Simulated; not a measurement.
```xyz
15

Si   -1.9475    0.1488   -0.5290
C     1.4991   -1.7250    1.1362
H    -2.9918    1.2188   -0.5676
H    -2.3947   -0.9656   -1.4040
H    -1.8411   -0.2964    0.8865
H     1.0159   -1.2248    0.2966
N    -0.3895    0.6294   -1.0681
C     0.4003    1.6351   -0.3901
H     0.8497   -2.5161    1.5109
H     1.6841   -1.0043    1.9331
H     2.4464   -2.1573    0.8136
H    -0.1955    0.5606   -2.0543
H     1.4669    1.4888   -0.5828
H     0.2570    1.5434    0.6900
H     0.1407    2.6644   -0.6708
```

The product side of a reaction path; geometry: PBE0-D4/def2-TZVP.

Computed with an electronic-structure code, RKS PBE0-D4/def2-TZVPP.

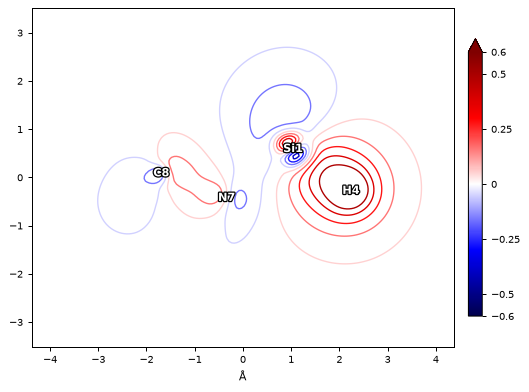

CH$_{7}$NSi···CH$_{4}$. The HOMO−1 on the plane of atoms Si1, N7 and C8 (values in Å⁻³ᐟ²; the overall sign is arbitrary).

> What is the character of this orbital?

Its weight (Hirshfeld) is mainly on Si1 (about 40 %), H4 (about 35 %), H5 (about 10 %) and H3 (about 5 %). Its energy is −9.49 eV.

The PBE0-D4/def2-TZVPP run behind this (15 atoms in its input) took 1.4 s of wall time on 8 threads of Arm Neoverse V2. Launch command: `dft run in.yaml --threads 8 --pin off --events-out ev --progress --plain --max-ram 19148MiB`. The host was shared, and the program was a development build.
